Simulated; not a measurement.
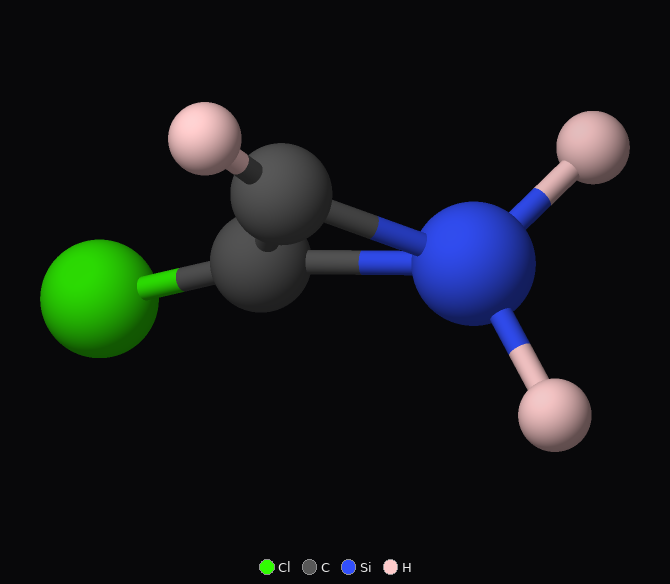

The geometry was computed by an optimisation with PBE0-D4/def2-TZVP. No frequency run is at hand to confirm it as a minimum. Properties computed with RKS PBE0-D4/def2-TZVP.

Computed properties:

The species is C₂H₃ClSi (`ClC1=C[SiH2]1`).
- dipole moment: 1.27 D
- dispersion correction: −13.4 kJ/mol

Cost: the PBE0-D4/def2-TZVP relaxation behind this (7 atoms in its input) took 38 s of wall time on 2 threads of Arm Neoverse N1. The host was shared, so the time is rough. The program was a development build.
